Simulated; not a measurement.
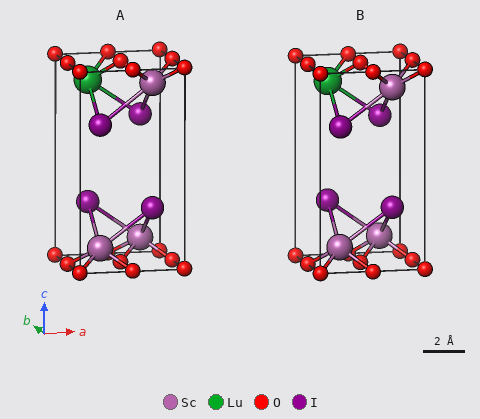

Two geometries of crystalline LuSc₃I₄O₄ (a generated structure, set up in P1), drawn at one scale. One is the start of a relaxation, the other its converged end. Style: ball-and-stick. Shown: the cell of the calculation, slightly off an axis.

The calculation used DFT PBE, scalar-relativistic, plane waves, PAW. Set-up: plane-wave cutoff 420 eV; k-point mesh 4 × 4 × 2; occupations gaussian; smearing width 0.02 eV; no spin polarisation; cell and atoms relaxed; force threshold 0.03 eV/Å; at most 45 steps.

**Which of the two is the end point?**

Structure A is the relaxed one. The largest move relative to the cell is that of a Sc atom, 0.16 Å roughly along [0 1 2]. By element the largest moves are Sc 0.16 Å, I 0.10 Å, O 0.05 Å, Lu 0.01 Å. The volume changes by +0.7 %, with a = b 5.340 → 5.341 Å (0.0 %), c 10.071 → 10.139 Å (+0.7 %). Among the contacts that change: Sc–Sc 3.470 → 3.280 Å, I–Sc 4.007 → 3.838 Å, I–Sc 3.208 → 3.354 Å, O–Sc 2.228 → 2.088 Å. Among the angles between lasting bonds that change: Sc–O–Sc 120.7° → 125.8°, Sc–O–Sc 121.7° → 125.8°, Sc–O–Sc 106.2° → 102.4°. After 4 accepted moves (5 points after the start) the energy has fallen by 21.4 meV per atom. Largest force component: 1.5 eV/Å at the start, 0.0025 eV/Å at the end. The pressure goes from −1.58 to 0.00 GPa. At 1 point the geometry stayed and the basis and grid were re-selected for the new cell (energy shift of 0.2 meV per atom at most each time). Cost: 68 s on 8 threads of Arm Neoverse V1 (shared host), peak memory 1.6 GiB.
